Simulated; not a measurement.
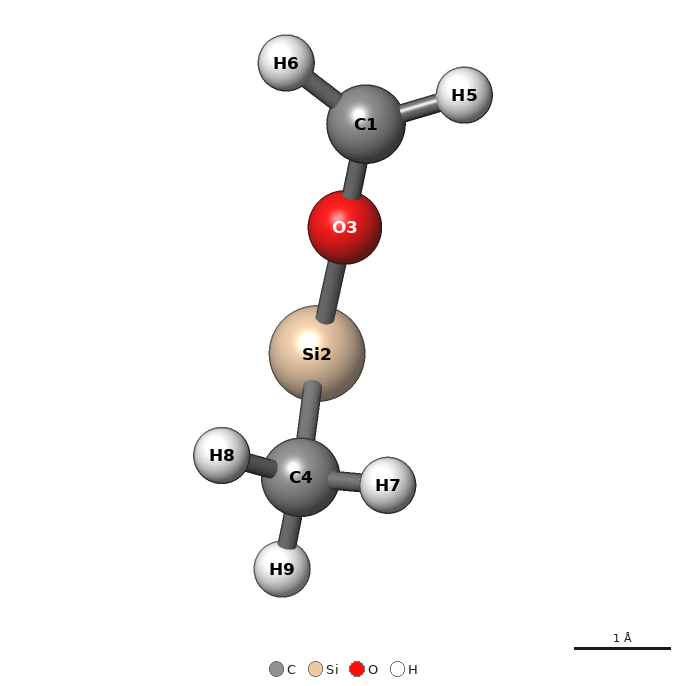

Atoms carry their numbers in the input. Charge +1, singlet. The computed structure is the end point of a PBE0-D4/def2-TZVP optimisation. No frequency run is at hand to confirm it as a minimum.

List the bonds and their lengths.

```tsv
bond	length (Å)
C1–O3	1.230
C1–H5	1.093
C1–H6	1.093
Si2–O3	1.772
Si2–C4	1.856
C4–H7	1.096
C4–H8	1.096
C4–H9	1.093
```

Timing: the PBE0-D4/def2-TZVP run behind this (9 atoms in its input) took 87 s of wall time on 2 threads of AMD EPYC 9R45. The host was shared, and the program was a development build.
